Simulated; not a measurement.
**Nudged elastic band of C16H6O (part 1 of 2)**

System: C16H6O (slab, 23 atoms in the cell).
Method: DFT PBE-D3(BJ), scalar-relativistic, plane waves, PAW, PAW set soft_1.

The run did not end well. The input holds or restrains some coordinates. It belongs to a series of runs on one base structure; here: band between the two ends. Figures and captions count atoms from 1; the log counts them from 0 in places.

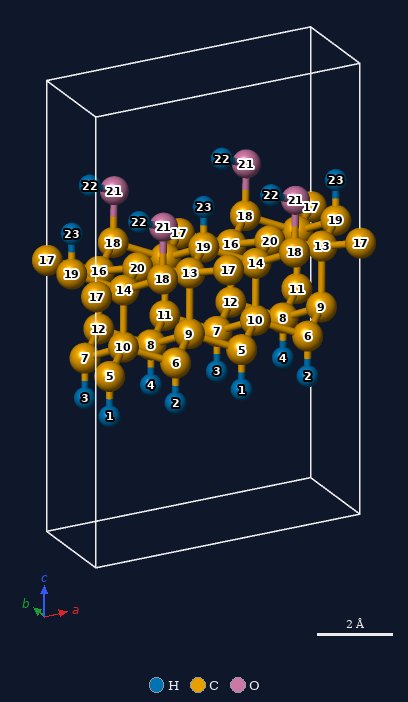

Figure 1. The structure as given in the input (ball-and-stick view of the 2 × 1 repeat of the cell, with the vacuum cut short, seen slightly off an axis; atoms are numbered from 1 in the order of the input). An atom can appear more than once, as a periodic image.

**The input**
```yaml
crystal:
  lattice:
    - [5.048742, 0.0, 0.0]
    - [2.524371, 4.372339, 0.0]
    - [0.0, 0.0, 14.676426]
  atoms:
    - { symbol: H, position: [0.1666667, 0.1666667, 0.0681365] }
    - { symbol: H, position: [0.6666667, 0.1666667, 0.0681365] }
    - { symbol: H, position: [0.1666667, 0.6666667, 0.0681365] }
    - { symbol: H, position: [0.6666667, 0.6666667, 0.0681365] }
    - { symbol: C, position: [0.1666667, 0.1666667, 0.1430866] }
    - { symbol: C, position: [0.6666667, 0.1666667, 0.1430866] }
    - { symbol: C, position: [0.1666667, 0.6666667, 0.1430866] }
    - { symbol: C, position: [0.6666667, 0.6666667, 0.1430866] }
    - { symbol: C, position: [-0.1666667, 0.3333333, 0.1781963] }
    - { symbol: C, position: [0.3333333, 0.3333333, 0.1781963] }
    - { symbol: C, position: [-0.1666667, 0.8333333, 0.1781963] }
    - { symbol: C, position: [0.3333333, 0.8333333, 0.1781963] }
    - { symbol: C, position: [-0.16229022, 0.33275082, 0.29188551] }
    - { symbol: C, position: [0.33778382, 0.3362661, 0.2845748] }
    - { symbol: C, position: [-0.16089701, 0.83615068, 0.28513402] }
    - { symbol: C, position: [0.33716194, 0.83488704, 0.28577375] }
    - { symbol: C, position: [0.00636137, 0.0013162, 0.31158018] }
    - { symbol: C, position: [0.50600892, 0.00207861, 0.31981437] }
    - { symbol: C, position: [0.00599035, 0.50458607, 0.31997622] }
    - { symbol: C, position: [0.50544009, 0.50252567, 0.30685777] }
    - { symbol: O, position: [0.51271749, 0.99883807, 0.41685448] }
    - { symbol: H, position: [0.32742222, 0.99730785, 0.43566091] }
    - { symbol: H, position: [1.00953066, 0.5121568, 0.39457114] }
basis:
  ecutwfc: 420.0
kpoints:
  mp_grid: { grid: [3, 3, 1] }
hamiltonian:
  xc: pbe
  dispersion: d3bj
  pseudopotentials: { kind: paw, paw: { folder: soft_1 } }
scf:
  occupations: { method: gaussian, width: 0.02 }
  lower_state_search: "off"
neb:
  images: 5
  f_tol: 0.03
  initial_path: idpp
  max_iterations: 58
  constraints: [{ sites: [0, 1, 2, 3, 4, 5, 6, 7, 8, 9, 10, 11] }]
  final_atoms:
    - { symbol: H, position: [0.16666668, 0.16666667, 0.06813648] }
    - { symbol: H, position: [0.66666673, 0.16666667, 0.06813648] }
    - { symbol: H, position: [0.16666669, 0.6666667, 0.06813648] }
    - { symbol: H, position: [0.66666673, 0.6666667, 0.06813648] }
    - { symbol: C, position: [0.16666668, 0.16666667, 0.14308661] }
    - { symbol: C, position: [0.66666673, 0.16666667, 0.14308661] }
    - { symbol: C, position: [0.16666669, 0.6666667, 0.14308661] }
    - { symbol: C, position: [0.66666673, 0.6666667, 0.14308661] }
    - { symbol: C, position: [-0.16666667, 0.33333335, 0.17819632] }
    - { symbol: C, position: [0.33333337, 0.33333335, 0.17819632] }
    - { symbol: C, position: [-0.16666666, 0.83333337, 0.17819632] }
    - { symbol: C, position: [0.33333338, 0.83333337, 0.17819632] }
    - { symbol: C, position: [-0.16600002, 0.33299972, 0.28657152] }
    - { symbol: C, position: [0.33307037, 0.33437885, 0.2860623] }
    - { symbol: C, position: [-0.16445338, 0.8321893, 0.28393732] }
    - { symbol: C, position: [0.33302651, 0.83263387, 0.28608722] }
    - { symbol: C, position: [-0.00110039, -0.00309172, 0.31899985] }
    - { symbol: C, position: [0.50249882, -0.00132916, 0.32447639] }
    - { symbol: C, position: [-0.00104055, 0.50412877, 0.31899387] }
    - { symbol: C, position: [0.5006273, 0.49968188, 0.30327735] }
    - { symbol: O, position: [0.49406373, 1.00279157, 0.41464041] }
    - { symbol: H, position: [0.997383, -0.00428818, 0.39382587] }
    - { symbol: H, position: [0.99732874, 0.50674329, 0.3938209] }
  order_check: true
```

Hardware: 1 thread of Intel Xeon (Granite Rapids), 32 GiB of memory available, shared host.

Launch command:
```bash
dft run input.yaml --threads 1 --pin off --max-ram 3072MiB --backend cpu --events-out ev --progress --plain --runs-dir out
```

**The program's output**
```
Warning: neb: disabling space-group detection — the band's intermediate images generally break the endpoint symmetry, so no spatial operation reduces the k-mesh or symmetrises the density, except that a semilocal band can use its path's symmetry ahead of convergence; time reversal is kept, so that k and −k are solved as one point where they differ and the mesh holds both, and exact exchange and, on two spinor components, a DFT+U term hold to it where the run has them: on two components no moment then forms, and a state that bears one, which a typed moment (crystal.atoms[].spin; refused beside efield: under a hybrid functional) reaches, can lie lower, under hf by electronvolts; crystal.symmetry.detect: false (a key that needs symmetry detection or time reversal refuses this as the deck is read) with time_reversal: false beside it drops time reversal too
Warning: between the path's two end points as given, atom 21 moves 4.504 Å, but a periodic copy of its final position lies 1.780 Å from its initial position (atoms with a nearer copy: 1). The path is placed between the positions as given. If the final geometry was wrapped back into the cell, it goes the long way round and its barrier is wrong: give each position of final_atoms that was wrapped, be it another atom's, in the copy that is meant, in a crystal or on a slab the one nearest to the atom's initial position, of atoms alone in their cell the one beside the others as in crystal.atoms, all in one place with crystal.atoms. If the atom really moves that far, or all atoms stand shifted by as much, ignore this warning
Engine: dft, x86_64-unknown-linux-gnu
Pseudopotentials: kind: paw
Pseudopotential: H, paw, valence charge 1, recommended cutoff 420 eV (normal), [file]
Pseudopotential: C, paw, valence charge 4, recommended cutoff 420 eV (normal), [file]
Pseudopotential: O, paw, valence charge 6, recommended cutoff 420 eV (normal), [file]
Functional definition: PBE
  parameter kappa = 0.804
  parameter beta = 0.06672455060314922
  exchange = pbe_x(kappa = kappa, mu = beta*pi^2/3)
  correlation = pbe_c(beta = beta)
NEB image 0
Crystal: 23 atoms, lattice volume = 323.979 Å³
Basis set: ecut = 420 eV, 6343 PW (Γ), exchange–correlation on 72×72×200 points (8 copies of the dense FFT grid, shifted against one another)
Bands: 61, of which v1, the nominal top of the filled ones, is band 38 counted from 1 (37 counted from 0)
Symmetry: 1 space group operations
k-points: 5 of 9 (time reversal used)
Non-local potential: H, projectors of the file, l = 0: 2, l = 1: 1
Non-local potential: C, projectors of the file, l = 0: 2, l = 1: 2, l = 2: 1
Non-local potential: O, projectors of the file, l = 0: 2, l = 1: 2, l = 2: 1
PAW form: soft (Blöchl's): semilocal exchange-correlation on the pseudo side does not see the compensation charge
PAW one-centre angular grid: H, 110 points (default); XC on 64 Gauss nodes
PAW one-centre angular grid: C, 110 points (default); XC on 64 Gauss nodes
PAW one-centre angular grid: O, 110 points (default); XC on 64 Gauss nodes
Initial density: superposition of atomic densities (neutral atoms: chi_scale 0, normalization atom)
Initial wavefunctions: pseudopotential atomic-orbital guess
Functional: x = pbe(κ = 0.804, μ = 0.2195149727645171), c = pbe(β = 0.06672455060314922)
SCF iter   1: F=—  HF=-4683.613863 eV  |F-HF|=—  |Δ(HF+E_count)|=         —  Δρ=9.08e-2  dr2=2.48e1  ethr=3.10e-3  ⟨swp⟩=7.8  Hψ=1552  notcnv=0  defer=57
preconditioner: auto → Resta (q_TF=auto, 2.143 Å⁻¹)  ε∞=2.1  [insulator: Δε(μ)=0.463 eV  Ē_g=16.923 eV  σ=0.020 eV  W_gap=1.00  n_scr=52 (ndim 8)  ℏωp=18.0 eV  f_vac=0.499  D(μ)=0.00/eV (n_scr^D=0)  ε∞_Penn≈2.1  vacuum switching on, ρ_ref=2.1e-2 e/Å³]
SCF iter   2: F=—  HF=-4676.486051 eV  |F-HF|=—  |Δ(HF+E_count)|=    7.13e0  Δρ=4.98e-2  dr2=7.99e0  ethr=3.10e-3  ⟨swp⟩=4.0  Hψ=671  notcnv=0  defer=86
SCF iter   3: F=—  HF=-4677.735745 eV  |F-HF|=—  |Δ(HF+E_count)|=    1.25e0  Δρ=4.94e-2  dr2=1.20e1  ethr=3.10e-3  ⟨swp⟩=4.2  Hψ=708  notcnv=0  defer=85
SCF iter   4: F=—  HF=-4675.325034 eV  |F-HF|=—  |Δ(HF+E_count)|=    2.41e0  Δρ=2.31e-2  dr2=2.66e0  ethr=3.10e-3  ⟨swp⟩=3.2  Hψ=522  notcnv=0  defer=85
SCF iter   5: F=—  HF=-4675.250607 eV  |F-HF|=—  |Δ(HF+E_count)|=   7.44e-2  Δρ=2.52e-2  dr2=3.47e0  ethr=3.10e-3  ⟨swp⟩=2.6  Hψ=451  notcnv=0  defer=86
SCF iter   6: F=—  HF=-4675.048596 eV  |F-HF|=—  |Δ(HF+E_count)|=   2.02e-1  Δρ=5.55e-3  dr2=1.46e-1  ethr=3.10e-3  ⟨swp⟩=1.4  Hψ=221  notcnv=0  defer=86
SCF iter   7: F=—  HF=-4675.039339 eV  |F-HF|=—  |Δ(HF+E_count)|=   9.26e-3  Δρ=1.77e-3  dr2=1.23e-2  ethr=1.92e-4  ⟨swp⟩=2.6  Hψ=298  notcnv=0  defer=86
SCF iter   8: F=—  HF=-4675.039474 eV  |F-HF|=—  |Δ(HF+E_count)|=   1.35e-4  Δρ=5.45e-4  dr2=9.15e-4  ethr=1.61e-5  ⟨swp⟩=2.4  Hψ=370  notcnv=0  defer=86
SCF iter   9: F=—  HF=-4675.039498 eV  |F-HF|=—  |Δ(HF+E_count)|=   2.41e-5  Δρ=3.84e-4  dr2=5.59e-4  ethr=1.20e-6  ⟨swp⟩=2.0  Hψ=357  notcnv=0  defer=86
SCF iter  10: F=—  HF=-4675.039515 eV  |F-HF|=—  |Δ(HF+E_count)|=   1.69e-5  Δρ=2.30e-4  dr2=2.46e-4  ethr=7.36e-7  ⟨swp⟩=1.0  Hψ=219  notcnv=0  defer=86
SCF iter  11: F=—  HF=-4675.039504 eV  |F-HF|=—  |Δ(HF+E_count)|=   1.07e-5  Δρ=5.89e-5  dr2=1.65e-5  ethr=3.23e-7  ⟨swp⟩=1.4  Hψ=221  notcnv=0  defer=86
SCF iter  12: F=—  HF=-4675.039318 eV  |F-HF|=—  |Δ(HF+E_count)|=   1.86e-4  Δρ=1.21e-5  dr2=6.86e-7  ethr=2.17e-8  ⟨swp⟩=2.4  Hψ=347  notcnv=0  defer=86
SCF iter  13: F=—  HF=-4675.039318 eV  |F-HF|=—  |Δ(HF+E_count)|=   1.40e-7  Δρ=1.14e-5  dr2=1.11e-6  ethr=9.02e-10  ⟨swp⟩=2.2  Hψ=401  notcnv=0  defer=86
SCF iter  14: F=-4675.039318 eV  HF=-4675.039318 eV  |F-HF|=6.09e-8  |Δ(HF+E_count)|=   1.27e-7  Δρ=3.84e-6  dr2=7.47e-8  ethr=1.32e-10  ⟨swp⟩=4.0  Hψ=1011  notcnv=0
SCF 1 converged in 14 iterations: F = -4675.039318 eV  dr2 = 7.47e-8
  greatest PAW one-centre occupation: 0.865 electrons in one spin orbital (limit 2), on the O atom at site 20 (counted from 0), in its partial waves of l = 0
NSCF: frozen V_eff on 5 k-points
NEB image 6
SCF iter   1: F=—  HF=-4684.742760 eV  |F-HF|=—  |Δ(HF+E_count)|=         —  Δρ=9.62e-2  dr2=2.77e1  ethr=3.10e-3  ⟨swp⟩=8.6  Hψ=1687  notcnv=0  defer=62
preconditioner: auto → Resta (q_TF=auto, 2.143 Å⁻¹)  ε∞=2.1  [insulator: Δε(μ)=1.884 eV  Ē_g=16.878 eV  σ=0.020 eV  W_gap=1.00  n_scr=52 (ndim 8)  ℏωp=18.0 eV  f_vac=0.502  D(μ)=0.00/eV (n_scr^D=0)  ε∞_Penn≈2.1  vacuum switching on, ρ_ref=2.1e-2 e/Å³]
SCF iter   2: F=—  HF=-4679.299279 eV  |F-HF|=—  |Δ(HF+E_count)|=    5.44e0  Δρ=8.60e-2  dr2=3.37e1  ethr=3.10e-3  ⟨swp⟩=5.4  Hψ=773  notcnv=0  defer=79
preconditioner: auto → LDOS  [insulator: Δε(μ)=0.075 eV  Ē_g=16.183 eV  σ=0.020 eV  W_gap=0.75  n_scr=52 (ndim 8)  ℏωp=18.0 eV  f_vac=0.517  D(μ)=19.97/eV (n_scr^D=212)  ε∞_Penn≈2.2  β→1.0]
SCF iter   3: F=—  HF=-4676.006697 eV  |F-HF|=—  |Δ(HF+E_count)|=    3.29e0  Δρ=2.42e-2  dr2=1.53e0  ethr=3.10e-3  ⟨swp⟩=4.0  Hψ=633  notcnv=0  defer=80
SCF iter   4: F=—  HF=-4675.805447 eV  |F-HF|=—  |Δ(HF+E_count)|=   2.01e-1  Δρ=7.96e-3  dr2=1.68e-1  ethr=2.01e-3  ⟨swp⟩=3.2  Hψ=531  notcnv=0  defer=80
SCF iter   5: F=—  HF=-4675.797624 eV  |F-HF|=—  |Δ(HF+E_count)|=   7.82e-3  Δρ=3.24e-3  dr2=3.72e-2  ethr=2.22e-4  ⟨swp⟩=3.2  Hψ=476  notcnv=0  defer=80
SCF iter   6: F=—  HF=-4675.795431 eV  |F-HF|=—  |Δ(HF+E_count)|=   2.19e-3  Δρ=1.16e-3  dr2=5.95e-3  ethr=4.89e-5  ⟨swp⟩=3.6  Hψ=457  notcnv=0  defer=80
SCF iter   7: F=—  HF=-4675.795332 eV  |F-HF|=—  |Δ(HF+E_count)|=   9.88e-5  Δρ=4.52e-4  dr2=7.52e-4  ethr=7.83e-6  ⟨swp⟩=3.4  Hψ=411  notcnv=0  defer=80
SCF iter   8: F=—  HF=-4675.795458 eV  |F-HF|=—  |Δ(HF+E_count)|=   1.26e-4  Δρ=1.46e-4  dr2=7.19e-5  ethr=9.89e-7  ⟨swp⟩=3.4  Hψ=434  notcnv=0  defer=80
SCF iter   9: F=—  HF=-4675.795262 eV  |F-HF|=—  |Δ(HF+E_count)|=   1.96e-4  Δρ=4.53e-5  dr2=6.60e-6  ethr=9.46e-8  ⟨swp⟩=2.4  Hψ=506  notcnv=0  defer=80
SCF iter  10: F=—  HF=-4675.795272 eV  |F-HF|=—  |Δ(HF+E_count)|=   9.27e-6  Δρ=1.27e-5  dr2=3.74e-7  ethr=8.69e-9  ⟨swp⟩=2.0  Hψ=392  notcnv=0  defer=80
[...]
  greatest PAW one-centre occupation: 0.871 electrons in one spin orbital (limit 2), on the O atom at site 20 (counted from 0), in its partial waves of l = 0
NSCF: frozen V_eff on 5 k-points
NEB end point (image 0): max|allowed force component| = 8.459e-3 eV/Å (the criterion of neb.relax_end_points is 1.000e-2)
NEB end point (image 6): max|allowed force component| = 2.892e-2 eV/Å (the criterion of neb.relax_end_points is 1.000e-2)
NEB image 1
preconditioner: auto → Resta (q_TF=auto, 2.143 Å⁻¹)  ε∞=2.2  [insulator: Δε(μ)=0.435 eV  Ē_g=16.636 eV  σ=0.020 eV  W_gap=1.00  n_scr=52 (ndim 8)  ℏωp=18.0 eV  f_vac=0.490  D(μ)=0.00/eV (n_scr^D=0)  ε∞_Penn≈2.2  vacuum switching on, ρ_ref=2.0e-2 e/Å³]
  greatest PAW one-centre occupation: 0.868 electrons in one spin orbital (limit 2), on the O atom at site 20 (counted from 0), in its partial waves of l = 0
NEB image 2
preconditioner: auto → Resta (q_TF=auto, 2.143 Å⁻¹)  ε∞=2.2  [insulator: Δε(μ)=0.402 eV  Ē_g=16.551 eV  σ=0.020 eV  W_gap=1.00  n_scr=52 (ndim 8)  ℏωp=18.0 eV  f_vac=0.483  D(μ)=0.00/eV (n_scr^D=0)  ε∞_Penn≈2.2  vacuum switching on, ρ_ref=2.0e-2 e/Å³]
  greatest PAW one-centre occupation: 0.873 electrons in one spin orbital (limit 2), on the O atom at site 20 (counted from 0), in its partial waves of l = 0
NEB image 3
preconditioner: auto → Resta (q_TF=auto, 2.143 Å⁻¹)  ε∞=2.2  [insulator: Δε(μ)=0.331 eV  Ē_g=16.531 eV  σ=0.020 eV  W_gap=1.00  n_scr=52 (ndim 8)  ℏωp=18.0 eV  f_vac=0.479  D(μ)=0.00/eV (n_scr^D=0)  ε∞_Penn≈2.2  vacuum switching on, ρ_ref=2.0e-2 e/Å³]
  greatest PAW one-centre occupation: 0.875 electrons in one spin orbital (limit 2), on the O atom at site 20 (counted from 0), in its partial waves of l = 0
NEB image 4
preconditioner: auto → Resta (q_TF=auto, 2.143 Å⁻¹)  ε∞=2.2  [insulator: Δε(μ)=0.409 eV  Ē_g=16.520 eV  σ=0.020 eV  W_gap=1.00  n_scr=52 (ndim 8)  ℏωp=18.0 eV  f_vac=0.482  D(μ)=0.00/eV (n_scr^D=0)  ε∞_Penn≈2.2  vacuum switching on, ρ_ref=2.0e-2 e/Å³]
preconditioner: auto → LDOS  [insulator: Δε(μ)=0.041 eV  Ē_g=15.562 eV  σ=0.020 eV  W_gap=0.85  n_scr=52 (ndim 8)  ℏωp=18.0 eV  f_vac=0.496  D(μ)=7.71/eV (n_scr^D=50)  ε∞_Penn≈2.3  β→1.0]
  greatest PAW one-centre occupation: 0.874 electrons in one spin orbital (limit 2), on the O atom at site 20 (counted from 0), in its partial waves of l = 0
NEB image 5
preconditioner: auto → Resta (q_TF=auto, 2.143 Å⁻¹)  ε∞=2.2  [insulator: Δε(μ)=1.484 eV  Ē_g=16.600 eV  σ=0.020 eV  W_gap=1.00  n_scr=52 (ndim 8)  ℏωp=18.0 eV  f_vac=0.492  D(μ)=0.00/eV (n_scr^D=0)  ε∞_Penn≈2.2  vacuum switching on, ρ_ref=2.0e-2 e/Å³]
preconditioner: auto → LDOS  [insulator: Δε(μ)=0.056 eV  Ē_g=15.840 eV  σ=0.020 eV  W_gap=0.51  n_scr=52 (ndim 8)  ℏωp=18.0 eV  f_vac=0.506  D(μ)=13.67/eV (n_scr^D=108)  ε∞_Penn≈2.3  β→1.0]
  greatest PAW one-centre occupation: 0.872 electrons in one spin orbital (limit 2), on the O atom at site 20 (counted from 0), in its partial waves of l = 0
NEB iter   1: max|band force component| = 2.889e0 eV/Å  barrier→ = 4.5427 eV  barrier← = 5.2987 eV  Δτ_max = 0.2000 Å  (105 SCF iters)
NEB image 1
Initial density: handed on by an earlier stage of this run
Initial wavefunctions: those handed on with the density
preconditioner: auto → LDOS  [insulator: Δε(μ)=0.283 eV  Ē_g=15.376 eV  σ=0.020 eV  W_gap=0.65  n_scr=52 (ndim 8)  ℏωp=18.0 eV  f_vac=0.526  D(μ)=17.13/eV (n_scr^D=176)  ε∞_Penn≈2.4  β→1.0]
  greatest PAW one-centre occupation: 0.862 electrons in one spin orbital (limit 2), on the O atom at site 20 (counted from 0), in its partial waves of l = 0
NEB image 2
preconditioner: auto → Resta (q_TF=auto, 2.143 Å⁻¹)  ε∞=2.4  [insulator: Δε(μ)=0.084 eV  Ē_g=15.270 eV  σ=0.020 eV  W_gap=1.00  n_scr=52 (ndim 8)  ℏωp=18.0 eV  f_vac=0.515  D(μ)=0.25/eV (n_scr^D=0)  ε∞_Penn≈2.4  vacuum switching on, ρ_ref=1.7e-2 e/Å³]
NEB image 3
preconditioner: auto → Resta (q_TF=auto, 2.143 Å⁻¹)  ε∞=2.4  [insulator: Δε(μ)=0.207 eV  Ē_g=15.328 eV  σ=0.020 eV  W_gap=1.00  n_scr=52 (ndim 8)  ℏωp=18.0 eV  f_vac=0.508  D(μ)=0.00/eV (n_scr^D=0)  ε∞_Penn≈2.4  vacuum switching on, ρ_ref=1.7e-2 e/Å³]
NEB image 4
preconditioner: auto → LDOS  [insulator: Δε(μ)=0.064 eV  Ē_g=15.316 eV  σ=0.020 eV  W_gap=0.98  n_scr=52 (ndim 8)  ℏωp=18.0 eV  f_vac=0.512  D(μ)=1.93/eV (n_scr^D=4)  ε∞_Penn≈2.4  β→1.0]
NEB image 5
preconditioner: auto → Resta (q_TF=auto, 2.143 Å⁻¹)  ε∞=2.4  [insulator: Δε(μ)=0.165 eV  Ē_g=15.361 eV  σ=0.020 eV  W_gap=1.00  n_scr=52 (ndim 8)  ℏωp=18.0 eV  f_vac=0.525  D(μ)=0.00/eV (n_scr^D=0)  ε∞_Penn≈2.4  vacuum switching on, ρ_ref=1.7e-2 e/Å³]
NEB iter   2: max|band force component| = 3.258e0 eV/Å  barrier→ = 3.9403 eV  barrier← = 4.6963 eV  Δτ_max = 0.2000 Å  (56 SCF iters)
[... from here on the SCF iterations and repeated set-up lines of each step are left out, up to the last step ...]
NEB image 1
NEB image 2
NEB image 3
NEB image 4
NEB image 5
NEB iter   3: max|band force component| = 5.786e0 eV/Å  barrier→ = 3.6600 eV  barrier← = 4.4160 eV  Δτ_max = 0.1013 Å  (57 SCF iters)
NEB image 1
NEB image 2
NEB image 3
NEB image 4
NEB image 5
NEB iter   4: max|band force component| = 2.302e0 eV/Å  barrier→ = 3.5107 eV  barrier← = 4.2666 eV  Δτ_max = 0.2000 Å  (57 SCF iters)
NEB image 1
NEB image 2
NEB image 3
NEB image 4
NEB image 5
NEB iter   5: max|band force component| = 3.123e0 eV/Å  barrier→ = 3.0898 eV  barrier← = 3.8457 eV  Δτ_max = 0.2000 Å  (55 SCF iters)
NEB image 1
NEB image 2
NEB image 3
NEB image 4
NEB image 5
NEB iter   6: max|band force component| = 3.861e0 eV/Å  barrier→ = 2.3663 eV  barrier← = 3.1222 eV  Δτ_max = 0.2000 Å  (52 SCF iters)
NEB image 1
NEB image 2
NEB image 3
NEB image 4
NEB image 5
NEB iter   7: max|band force component| = 3.202e0 eV/Å  barrier→ = 1.6067 eV  barrier← = 2.3627 eV  Δτ_max = 0.2000 Å  (48 SCF iters)
NEB image 1
NEB image 2
NEB image 3
NEB image 4
NEB image 5
NEB iter   8: max|band force component| = 2.100e0 eV/Å  barrier→ = 1.0100 eV  barrier← = 1.7660 eV  Δτ_max = 0.2000 Å  (48 SCF iters)
NEB image 1
NEB image 2
NEB image 3
NEB image 4
NEB image 5
NEB iter   9: max|band force component| = 1.742e0 eV/Å  barrier→ = 0.9195 eV  barrier← = 1.6754 eV  Δτ_max = 0.1005 Å  (48 SCF iters)
NEB image 1
NEB image 2
NEB image 3
NEB image 4
NEB image 5
NEB iter  10: max|band force component| = 6.436e-1 eV/Å  barrier→ = 0.7820 eV  barrier← = 1.5380 eV  Δτ_max = 0.1230 Å  (43 SCF iters)
NEB image 1
NEB image 2
NEB image 3
NEB image 4
NEB image 5
NEB iter  11: max|band force component| = 6.176e-1 eV/Å  barrier→ = 0.7956 eV  barrier← = 1.5515 eV  Δτ_max = 0.1355 Å  (41 SCF iters)
NEB image 1
NEB image 2
NEB image 3
NEB image 4
NEB image 5
NEB iter  12: max|band force component| = 9.130e-1 eV/Å  barrier→ = 0.7794 eV  barrier← = 1.5353 eV  Δτ_max = 0.0676 Å  (41 SCF iters)
NEB image 1
NEB image 2
NEB image 3
NEB image 4
NEB image 5
NEB iter  13: max|band force component| = 5.277e-1 eV/Å  barrier→ = 0.7727 eV  barrier← = 1.5286 eV  Δτ_max = 0.1165 Å  (38 SCF iters)
NEB image 1
NEB image 2
NEB image 3
NEB image 4
NEB image 5
NEB iter  14: max|band force component| = 3.321e0 eV/Å  barrier→ = 0.7742 eV  barrier← = 1.5301 eV  CI = image 5  Δτ_max = 0.1390 Å  (37 SCF iters)
NEB image 1
NEB image 2
NEB image 3
NEB image 4
NEB image 5
NEB iter  15: max|band force component| = 3.928e0 eV/Å  barrier→ = 1.8591 eV  barrier← = 2.6151 eV  CI = image 5  Δτ_max = 0.2000 Å  (54 SCF iters)
NEB image 1
```

Run time: the PBE-D3(BJ) path search behind this (23 atoms in its input) was stopped at its time limit after 35 min of wall time on one thread of Intel Xeon 6975P-C (Granite Rapids). The machine was shared, so the time is rough. The program was a development build.
